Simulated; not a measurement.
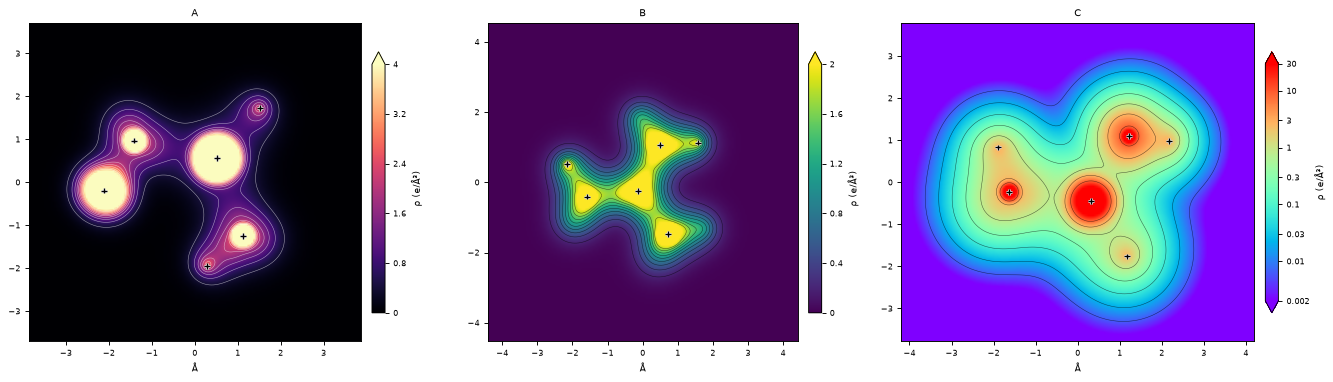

The total electron density of 3 systems, each on a plane through atoms (crosses mark nuclei in the plane).

Level of theory: isolated molecule in a Gaussian basis; Kohn-Sham density functional theory, functional PBE0.

System 1: C4H8Au (charge +1), the plane of atoms C1, C2 and C4. Geometry: BLYP-D3(BJ)/def2-SVP; core potentials replace the inner electrons of Au.

```xyz
13

C    -0.3903    1.0960    1.5061
C    -0.4900    0.9557    0.0178
C     0.6978    0.4116   -0.7154
C    -1.7556    1.1180   -0.6521
Au   -1.1874    3.1376   -0.9963
H    -0.3267    0.0637    1.9241
H    -1.2627    1.5971    1.9614
H     0.5479    1.5997    1.8111
H     1.6362    0.9165   -0.4128
H     0.5858    0.4323   -1.8138
H     0.8135   -0.6519   -0.3989
H    -2.6709    1.1791   -0.0379
H    -1.8775    0.6797   -1.6580
```

System 2: C2H6FGe (charge +1), the plane of atoms Ge4, C1 and H5. Geometry: B3LYP-D3(BJ)/def2-SVP.

```tsv
atom	x (Å)	y (Å)	z (Å)
C	2.4502	0.2857	1.3948
C	-0.5805	-0.8555	0.4541
F	-0.6020	0.3790	-0.1107
Ge	1.1305	-1.1025	1.3866
H	2.0924	1.1543	0.8256
H	3.3850	-0.1133	0.9618
H	2.6641	0.5617	2.4430
H	1.3858	-2.4358	2.1101
H	-0.6840	-1.6541	-0.3074
H	-1.4020	-0.9829	1.1870
```

System 3: CH5GaO (SMILES [CH3][GaH][OH]), the plane of atoms Ga2, C1 and H8. Geometry: PBE0-D4/def2-TZVP.

```xyz
8

C     0.8268    1.4332    0.6811
Ga    0.0524   -0.3291    0.3545
O    -0.8184   -0.4725   -1.2080
H     0.0855   -1.6150    1.2534
H     1.9092    1.3602    0.8101
H    -1.1981   -1.3385   -1.3668
H     0.4191    1.8698    1.5958
H     0.6144    2.1005   -0.1545
```

Match each panel to its system.

Panel A is system 2, C2H6FGe: the plane holds C, F, Ge and H. C–F (1.36 Å): ρ at the midpoint is about 2.2 e/Å³, with its minimum of 1.8 e/Å³ about 0.5 Å from C. Panel B is system 1, C4H8Au: the plane holds C and H. C–C (1.44 Å): ρ at the midpoint is about 1.9 e/Å³. Panel C is system 3, CH5GaO: the plane holds C, Ga, O and H. Ga–O (1.79 Å): ρ at the midpoint is about 0.9 e/Å³.

Time and hardware: 3 timed runs behind this (inputs of 8 to 13 atoms) took 7.2 to 15 s of wall time each, on 2 threads of Intel Xeon at 2.5 GHz (Skylake/Cascade Lake). Launch command: `dft run input.yaml --threads 2 --pin off --max-ram 4350MiB --events-out events.jsonl --progress --plain --runs-dir runs`. The hosts were shared, and the program was a development build.
